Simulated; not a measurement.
# Simulated STM of Ni(321), part 3 of 3

Wanted: filled- and empty-state images of Ni(321).

Plane-wave DFT, PBEsol, built-in PAW (the session's first sound run).

So far, work function, upper face (eV): step 2 (relaxing the slab) 4.73.

## (3) Images and spectra (continued)

Level of this step: plane-wave DFT, PBEsol, built-in PAW; Tersoff-Hamann images.

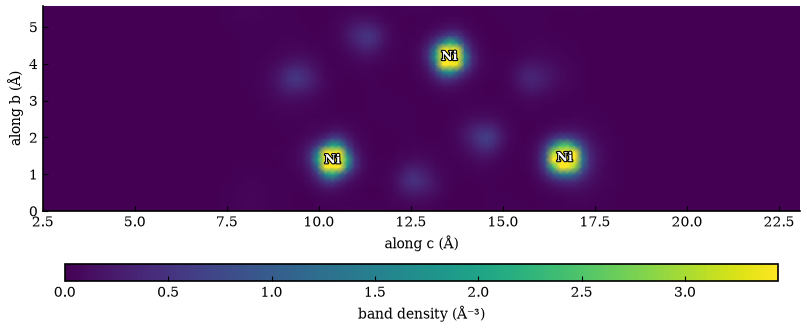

Band density in the cb plane at fractional x = 0.000, with atoms of Ni within 0.2 Å of it. The map starts off the cell's origin, so that atoms lie inside it. The far vacuum is left out of the map.

By hand: a state at energy E under a flat barrier decays with κ = 0.512 √(barrier in eV) Å⁻¹. For the window at +0.3 V the mean barrier is 4.72 − (+0.15) = 4.57 eV, so κ = 1.10 Å⁻¹ for states at the zone centre; the fit gives 1.16 Å⁻¹. It is larger, as for states with momentum along the surface, which decay faster.

Over the biases and setpoints the corrugation runs from 0.27 to 0.78 Å.

## (4) A changed input

A run with a changed input: it repeats the earlier run that gave the images with kpoints.mp_grid.grid from [14, 12, 1] to [4, 3, 1]; its output block differs too.

The input, input.yaml:

```yaml
crystal:
  lattice:
    - [4.31110195, 0.0, 0.0]
    - [-1.43703398, 5.37688882, 0.0]
    - [0.0, 0.0, 25.9372159296]
  atoms:
    - { symbol: Ni, position: [0.28571429, 0.35714286, 0.3277144325], spin: 0.7 }
    - { symbol: Ni, position: [0.71428571, 0.14285714, 0.3458497554], spin: 0.7 }
    - { symbol: Ni, position: [0.14285714, 0.92857143, 0.3639850783], spin: 0.7 }
    - { symbol: Ni, position: [0.57142857, 0.71428571, 0.3821204012], spin: 0.7 }
    - { symbol: Ni, position: [0.0, 0.5, 0.4002557241], spin: 0.7 }
    - { symbol: Ni, position: [0.42857143, 0.28571429, 0.418391047], spin: 0.7 }
    - { symbol: Ni, position: [0.8583182232, 0.0700212578, 0.433947218], spin: 0.7 }
    - { symbol: Ni, position: [0.2877586463, 0.8563652929, 0.4522569936], spin: 0.7 }
    - { symbol: Ni, position: [0.716780946, 0.643806369, 0.4704216638], spin: 0.7 }
    - { symbol: Ni, position: [0.1459137891, 0.4304822734, 0.4880525942], spin: 0.7 }
    - { symbol: Ni, position: [0.5782829916, 0.2159260287, 0.5053489991], spin: 0.7 }
    - { symbol: Ni, position: [0.0054768362, 0.0040015693, 0.5226653301], spin: 0.7 }
    - { symbol: Ni, position: [0.4338572106, 0.7922491737, 0.5407526066], spin: 0.7 }
    - { symbol: Ni, position: [0.8633034082, 0.5778233607, 0.5580145631], spin: 0.7 }
    - { symbol: Ni, position: [0.2935440191, 0.3605565546, 0.5749952176], spin: 0.7 }
    - { symbol: Ni, position: [0.7298348087, 0.1441808239, 0.5950964524], spin: 0.7 }
    - { symbol: Ni, position: [0.156583123, 0.9367126526, 0.6121502184], spin: 0.7 }
    - { symbol: Ni, position: [0.5844450679, 0.7230158399, 0.6279585464], spin: 0.7 }
    - { symbol: Ni, position: [0.0154133601, 0.510473918, 0.6433468311], spin: 0.7 }
    - { symbol: Ni, position: [0.4490761992, 0.3071136521, 0.6583036367], spin: 0.7 }
magnetization:
  spin_polarized: true
kpoints:
  mp_grid: { grid: [4, 3, 1] }
hamiltonian:
  xc: pbesol
scf:
  occupations: { method: fermi_dirac, width: 0.05 }
  convergence: { dr2_threshold: 1.0e-09 }
  n_extra_bands: 38
efield:
  axis: 3
  dipole_correction: true
  ramp_position: 0.97
  ramp_width: 0.06
output:
  band_densities: [{ e_range: [-1.0, 0] }, { e_range: [0, 1.0] }]
  write_potential: true
  write_density: true
  volumetric_format: npy
```

Run with:

```console
dft run input.yaml --threads 4 --pin off --max-ram 12288MiB --backend cpu --events-out ev --progress --plain --runs-dir out
```

Numbers of over 12 decimals in the logs are rounded to 6 here.

Log:

```text
[...]
Crystal: 20 atoms, lattice volume = 601.233 Å³
Basis set: ecut = 420 eV, 11749 PW (Γ)
Bands: 218, of which v1, the nominal top of the filled ones, is band 180 counted from 1 (179 counted from 0)
Symmetry: 1 space group operations
k-points: 7 of 12 (time reversal used)
[...]
Starting moments: Σ|m| = 14 μB on 20 of 20 sites
[...]
SCF iter   1: F=—  HF=-116075.038641 eV  |F-HF|=—  |Δ(HF+E_count)|=         —  Δρ=4.75e-2 (↑2.08e-2 ↓4.75e-2)  dr2=2.40e1  dr2_m=4.55e0  M=17.230 μB ∫|m|=18.076 μB  β_m=1.00  ethr=3.10e-3  p=0.000 e·Å  D=7.11e-8 V/Å  ΔV_dip=-0.00 eV  dr2_dipole=5.55e-2  V_vac-E_F(+/−)=7.17/7.17 eV  ⟨swp⟩=8.4  Hψ=14178  notcnv=0  defer=207
[...]
SCF iter  19: F=-116091.291865 eV  HF=-116091.291865 eV  |F-HF|=1.11e-9  |Δ(HF+E_count)|=  8.88e-10  Δρ=1.86e-7 (↑2.64e-8 ↓1.86e-7)  dr2=2.61e-10  dr2_m=5.36e-11  M=13.467 μB ∫|m|=15.187 μB  ethr=1.00e-12  p=-0.014 e·Å  D=-4.16e-3 V/Å  ΔV_dip=0.11 eV  dr2_dipole=3.02e-13  V_vac-E_F(+/−)=4.74/4.63 eV  ⟨swp⟩=13.2  Hψ=12216  notcnv=0
SCF 1 converged in 19 iterations: F = -116091.291865 eV  dr2 = 2.61e-10
[...]
SCF converged after 19 iterations
Magnetization: 13.4666 μB (186.7333 up, 173.2667 down)
Absolute magnetization: 15.2014 μB (∫|ρ↑−ρ↓|, with the PAW one-centre terms)
[...]
Per-site moments (μB) at R_I (Å): [(0.802000, 1.026719), (0.771860, 1.002054), (0.730955, 1.003321), (0.699981, 1.003561), (0.671396, 0.998280), (0.693532, 0.992055), (0.705214, 1.002054), (0.694689, 1.002693), (0.677381, 0.994738), (0.657985, 0.990832), (0.671979, 0.992055), (0.680706, 1.006444), (0.693397, 0.994734), (0.701685, 0.975811), (0.682985, 0.950547), (0.669019, 0.971070), (0.695339, 1.002576), (0.728059, 0.977941), (0.760302, 0.975811), (0.783748, 0.950547)]
Free energy (F): -116091.291865 eV
[...]
Internal energy: -116090.995933 eV  (E = F + TS)
E sigma→0 (E₀):  -116091.143899 eV
Entropy (-TS):   -0.295932 eV (-14.797 meV/atom)
Fermi energy:    3.561353 eV
Dipole field:    D = -0.004163 V/Å  (p = -0.013833 e·Å, saw-weighted, corrected)
Work function:   Φ+ = 4.7365 eV   Φ− = 4.6285 eV
[...]
--- Band table (eV; the first three rows and the last of 14) ---
  k-point 0 ↑: bands = [... 176 lower, 2.8475, 2.8797, 2.8956, 2.9116, 2.9474, 2.9835, 3.0254, 3.0635, ... 34 higher]
  k-point 1 ↑: bands = [... 176 lower, 2.8613, 2.8849, 2.9198, 2.9369, 2.9477, 2.9775, 2.9841, 3.0200, ... 34 higher]
  k-point 2 ↑: bands = [... 176 lower, 2.8764, 2.9234, 2.9447, 2.9627, 2.9850, 3.0167, 3.0451, 3.1072, ... 34 higher]
  k-point 6 ↓: bands = [... 176 lower, 3.6966, 3.7345, 3.7572, 3.7704, 3.7942, 3.8259, 3.8310, 3.8873, ... 34 higher]
--- Band densities, each state counted as filled ---
  window                                       electrons  max residual (eV)  cut levels
  e_range: [-1, 0]                 22.000000 + 26.833333             2.2e-6           0
  e_range: [0, 1]                   3.833333 + 15.166667             1.4e-4           0
```

Run time: 3.6 min. Hardware: 4 threads of Arm Neoverse V1, shared host; peak memory 3.4 GiB.

| quantity | this run | earlier run | difference |
| --- | --- | --- | --- |
| work function, upper face (eV) | 4.736 | 4.723 | 0.013 |
| work function, lower face (eV) | 4.628 | 4.615 | 0.013 |
| dipole along the normal (e·Å) | -0.01383 | -0.01386 | 2.9e-5 |
| total moment (μB) | 13.47 | 13.47 | -0.0022 |
| decay constant at -1 V (Å⁻¹) | 1.232 | 1.229 | 0.0030 |
| corrugation at -1 V, setpoint from 3 Å (Å) | 0.6654 | 0.6741 | -0.0087 |
| corrugation at -1 V, setpoint from 3 Å, polarised tip (Å) | 0.6860 | 0.6946 | -0.0087 |
| decay constant at +1 V (Å⁻¹) | 1.077 | 1.082 | -0.0046 |
| corrugation at +1 V, setpoint from 3 Å (Å) | 0.6730 | 0.6721 | 8.5e-4 |

What moves beyond 0.01 in its unit (for the dipole 0.5 % and 5e-5 e·Å, for corrugations under 0.1 Å a tenth of their size): work function, lower face (+0.0133 eV) and work function, upper face (+0.0131 eV).

The change shows in the results, which are not taken further.

## (5) A changed input

This step: plane-wave DFT, PBEsol, built-in PAW; Tersoff-Hamann images, but for the change named below.

Another changed input: it repeats the earlier run that gave the images with kpoints.mp_grid.grid from [14, 12, 1] to [5, 4, 1] and hamiltonian.dispersion to d4; its output block differs too.

Edit input.yaml of step 4 so:

```diff
@@ -29,5 +29,6 @@
 kpoints:
-  mp_grid: { grid: [4, 3, 1] }
+  mp_grid: { grid: [5, 4, 1] }
 hamiltonian:
   xc: pbesol
+  dispersion: d4
 scf:
```

Log:

```text
[...]
Crystal: 20 atoms, lattice volume = 601.233 Å³
Basis set: ecut = 420 eV, 11749 PW (Γ)
Bands: 218, of which v1, the nominal top of the filled ones, is band 180 counted from 1 (179 counted from 0)
Symmetry: 1 space group operations
k-points: 11 of 20 (time reversal used)
[...]
Starting moments: Σ|m| = 14 μB on 20 of 20 sites
[...]
SCF iter   1: F=—  HF=-116079.265006 eV  |F-HF|=—  |Δ(HF+E_count)|=         —  Δρ=4.88e-2 (↑2.09e-2 ↓4.88e-2)  dr2=2.41e1  dr2_m=4.83e0  M=17.463 μB ∫|m|=18.282 μB  β_m=1.00  ethr=3.10e-3  p=0.000 e·Å  D=7.11e-8 V/Å  ΔV_dip=-0.00 eV  dr2_dipole=5.38e-2  V_vac-E_F(+/−)=7.17/7.17 eV  ⟨swp⟩=8.7  Hψ=22640  notcnv=0  defer=292
[...]
SCF iter  19: F=-116095.323270 eV  HF=-116095.323270 eV  |F-HF|=8.00e-10  |Δ(HF+E_count)|=  5.97e-10  Δρ=2.44e-7 (↑8.15e-8 ↓2.44e-7)  dr2=5.43e-10  dr2_m=5.26e-11  M=13.412 μB ∫|m|=15.132 μB  ethr=1.00e-12  p=-0.014 e·Å  D=-4.15e-3 V/Å  ΔV_dip=0.11 eV  dr2_dipole=3.69e-14  V_vac-E_F(+/−)=4.72/4.62 eV  ⟨swp⟩=12.9  Hψ=20669  notcnv=0
SCF 1 converged in 19 iterations: F = -116095.323270 eV  dr2 = 5.43e-10
[...]
SCF converged after 19 iterations
Magnetization: 13.4120 μB (186.7060 up, 173.2940 down)
Absolute magnetization: 15.1473 μB (∫|ρ↑−ρ↓|, with the PAW one-centre terms)
[...]
Per-site moments (μB) at R_I (Å): [(0.803244, 1.026719), (0.767195, 1.002054), (0.729966, 1.003321), (0.701297, 1.003561), (0.673614, 0.998280), (0.692434, 0.992055), (0.700591, 1.002054), (0.693233, 1.002693), (0.670153, 0.994738), (0.645740, 0.990832), (0.660406, 0.992055), (0.673067, 1.006444), (0.689626, 0.994734), (0.695158, 0.975811), (0.682858, 0.950547), (0.673229, 0.971070), (0.695938, 1.002576), (0.727469, 0.977941), (0.756286, 0.975811), (0.787928, 0.950547)]
Free energy (F): -116095.323270 eV
[...]
Internal energy: -116095.030805 eV  (E = F + TS)
E sigma→0 (E₀):  -116095.177037 eV
Entropy (-TS):   -0.292465 eV (-14.623 meV/atom)
Fermi energy:    3.569986 eV
Dipole field:    D = -0.004154 V/Å  (p = -0.013804 e·Å, saw-weighted, corrected)
Work function:   Φ+ = 4.7239 eV   Φ− = 4.6161 eV
[...]
--- Band table (eV; the first three rows and the last of 22) ---
  k-point 0 ↑: bands = [... 176 lower, 2.8555, 2.8879, 2.9034, 2.9202, 2.9522, 2.9889, 3.0288, 3.0687, ... 34 higher]
  k-point 1 ↑: bands = [... 176 lower, 2.8633, 2.8815, 2.9128, 2.9264, 2.9584, 2.9763, 2.9983, 3.0224, ... 34 higher]
  k-point 2 ↑: bands = [... 176 lower, 2.8852, 2.8998, 2.9042, 2.9204, 2.9284, 2.9438, 2.9940, 3.0093, ... 34 higher]
  k-point 10 ↓: bands = [... 176 lower, 3.6904, 3.7095, 3.7430, 3.7643, 3.7955, 3.8105, 3.8633, 3.8991, ... 34 higher]
--- Band densities, each state counted as filled ---
  window                                       electrons  max residual (eV)  cut levels
  e_range: [-1, 0]                 21.700000 + 26.800000             3.3e-6           0
  e_range: [0, 1]                   3.400000 + 15.400000             2.8e-4           0
```

The job ended after 5.8 min (4 threads; peak memory 4.2 GiB; 22 min of CPU time).

| quantity | this run | earlier run | difference |
| --- | --- | --- | --- |
| work function, upper face (eV) | 4.724 | 4.723 | 5.5e-4 |
| work function, lower face (eV) | 4.616 | 4.615 | 0.0010 |
| dipole along the normal (e·Å) | -0.01380 | -0.01386 | 5.8e-5 |
| total moment (μB) | 13.41 | 13.47 | -0.057 |
| decay constant at -1 V (Å⁻¹) | 1.231 | 1.229 | 0.0028 |
| corrugation at -1 V, setpoint from 3 Å (Å) | 0.6719 | 0.6741 | -0.0023 |
| corrugation at -1 V, setpoint from 3 Å, polarised tip (Å) | 0.6918 | 0.6946 | -0.0028 |
| decay constant at +1 V (Å⁻¹) | 1.078 | 1.082 | -0.0043 |
| corrugation at +1 V, setpoint from 3 Å (Å) | 0.6883 | 0.6721 | 0.016 |

What moves beyond 0.01 in its unit (for the dipole 0.5 % and 5e-5 e·Å, for corrugations under 0.1 Å a tenth of their size): total moment (-0.0568 μB) and corrugation at +1 V, setpoint from 3 Å (+0.0161 Å).

The change shows in the results, which are not taken further.

## (6) Outcome

```json
{
  "work function": "4.72 eV",
  "filled states, sample bias -0.3 V, setpoint the mean density at 3 Å": "corrugation 0.78 Å, highest over Ni",
  "filled states, sample bias -0.3 V, setpoint the mean density at 5 Å": "corrugation 0.37 Å, highest over Ni",
  "filled states, sample bias -1 V, setpoint the mean density at 3 Å": "corrugation 0.67 Å, highest over Ni",
  "filled states, sample bias -1 V, setpoint the mean density at 5 Å": "corrugation 0.31 Å, highest over Ni",
  "filled states, sample bias -2 V, setpoint the mean density at 3 Å": "corrugation 0.56 Å, highest over Ni",
  "filled states, sample bias -2 V, setpoint the mean density at 5 Å": "corrugation 0.27 Å, highest over Ni",
  "empty states, sample bias +0.3 V, setpoint the mean density at 3 Å": "corrugation 0.76 Å, highest over Ni",
  "empty states, sample bias +0.3 V, setpoint the mean density at 5 Å": "corrugation 0.35 Å, highest over Ni",
  "empty states, sample bias +1 V, setpoint the mean density at 3 Å": "corrugation 0.67 Å, highest over Ni",
  "empty states, sample bias +1 V, setpoint the mean density at 5 Å": "corrugation 0.28 Å, highest over Ni",
  "empty states, sample bias +2 V, setpoint the mean density at 3 Å": "corrugation 0.74 Å, highest over Ni",
  "empty states, sample bias +2 V, setpoint the mean density at 5 Å": "corrugation 0.40 Å, highest over Ni"
}
```

The bright spots lie over Ni in the filled states and over Ni in the empty states, with corrugations from 0.27 to 0.78 Å. Between 3 and 5 Å the density falls as exp(−2κz) with κ from 1.04 to 1.26 Å⁻¹, so the current drops by a factor of 7.9 to 12 per ångström. A spin-polarised tip changes the corrugation; over all biases run the largest change is from 0.78 to 0.73 Å. On this stepped face the corrugation is mostly the profile of the step. The Tersoff-Hamann model takes an s-wave tip and leaves out forces between tip and sample. The in-plane cell was held at the value typed in, not relaxed. The magnetic order is the one reached from the typed start; other orders were not compared.

[Logs are printed without paths, hosts, clocks, repeated set-up lines and the standing remarks that a program may print on its own settings, such as how far it seeks lower states.]

[Hosts, paths, dates, database ids (printed as entryN), source tags and the programs' standing remarks are cut or masked in the printed files.]
